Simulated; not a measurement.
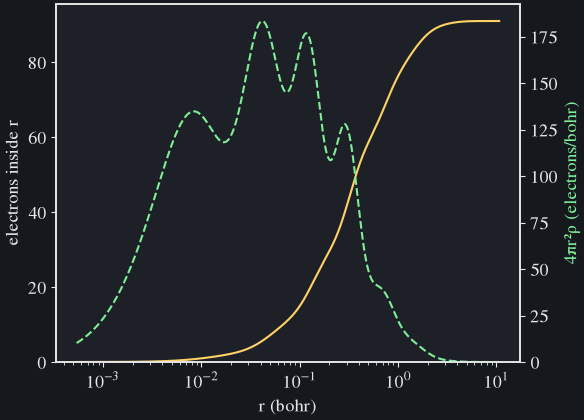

The Np²⁺ ion in the configuration [Xe] 4f14 5d10 5f5 6s2 6p5 7s1 (high spin). All numbers are computed, not measured: scalar-relativistic Kohn-Sham, PBE, spin-polarised, spherical densities, finite nucleus (the in-house radial solver).

The plot shows the number of electrons inside radius r (solid) and the radial density 4πr²ρ (dashed).

Question: Read the plot.

Answer: The count levels off at 91 electrons. Half of them lie within 0.333 bohr, 90 % within 1.34 bohr and 99 % within 3.03 bohr. The radial density has minima at 0.0169, 0.0738 and 0.206 bohr, where the count stands at 1.8, 10.9 and 30.2; these part the shells that the density resolves.

Timing: the run behind this took 0.44 s (wall time) on one thread (processor not recorded).
